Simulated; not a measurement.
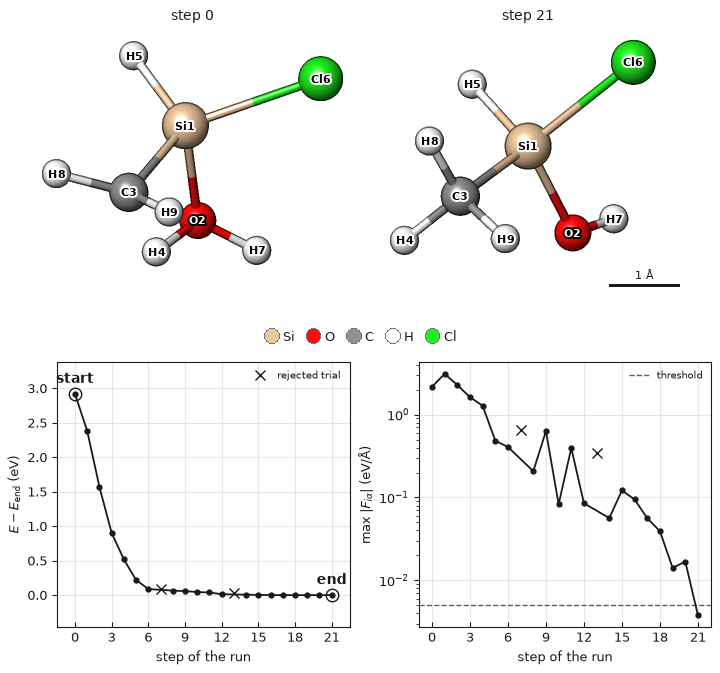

First and last geometry of a relaxation of CH5ClOSi (started from a transition state, displaced along its imaginary mode), with the history of the run. Style: ball-and-stick. Shown from a free direction.

The calculation used RKS PBE0-D4/def2-TZVP.

Input
```yaml
crystal:
  periodic: [false, false, false]
  atoms:
    - {symbol: Si, position_ang: [-0.017787, 0.468882, 0.565858]}
    - {symbol: O, position_ang: [1.282197, -0.594280, 0.306843]}
    - {symbol: C, position_ang: [-0.673351, 0.179226, -1.072774]}
    - {symbol: H, position_ang: [0.597429, -0.627372, -0.803270]}
    - {symbol: H, position_ang: [0.592464, 1.771541, 0.936236]}
    - {symbol: Cl, position_ang: [-0.921033, -0.308675, 2.251882]}
    - {symbol: H, position_ang: [1.430013, -1.449446, 0.761382]}
    - {symbol: H, position_ang: [-0.747570, 1.038527, -1.769575]}
    - {symbol: H, position_ang: [-1.542462, -0.478404, -1.176682]}
basis:
  gaussian: {orbitals: def2-TZVP}
hamiltonian: {xc: pbe0, dispersion: d4}
relax: {f_tol: 0.005, max_steps: 200}
```

Launched with:
```bash
dft run in.yaml --threads 4 --pin off --events-out ev --progress --plain --max-ram 9574MiB
```

Question: Did the run converge, and what did it change?

Answer: It converged. The energy falls by 2.919 eV in 19 accepted moves (21 points after the start). Largest force component: 2.2 eV/Å at the start, 0.0038 eV/Å at the end. The line search rejected the trial steps at points 7, 13 of the run, counted from 0. H4 moves most after the best rigid fit: 1.47 Å. By element the largest moves are H 1.47 Å, O 0.60 Å, Cl 0.52 Å, Si 0.36 Å, C 0.10 Å. Among the contacts that change: O2–H4 1.305 → 3.047 Å, Si1–H4 1.859 → 2.447 Å, C3–H4 1.529 → 1.093 Å, Si1–O2 1.699 → 1.637 Å. New bonds form, among them: C3–H4 (1.53 → 1.09 Å). Among the angles between lasting bonds that change: O2–Si1–C3 92.3° → 107.5°, C3–Si1–Cl6 121.8° → 109.9°, C3–Si1–H5 121.4° → 113.3°. Among other motions, groups turn about Si1–O2 by about 65°. The run took 51 s on 4 threads of Arm Neoverse V2 (shared host).
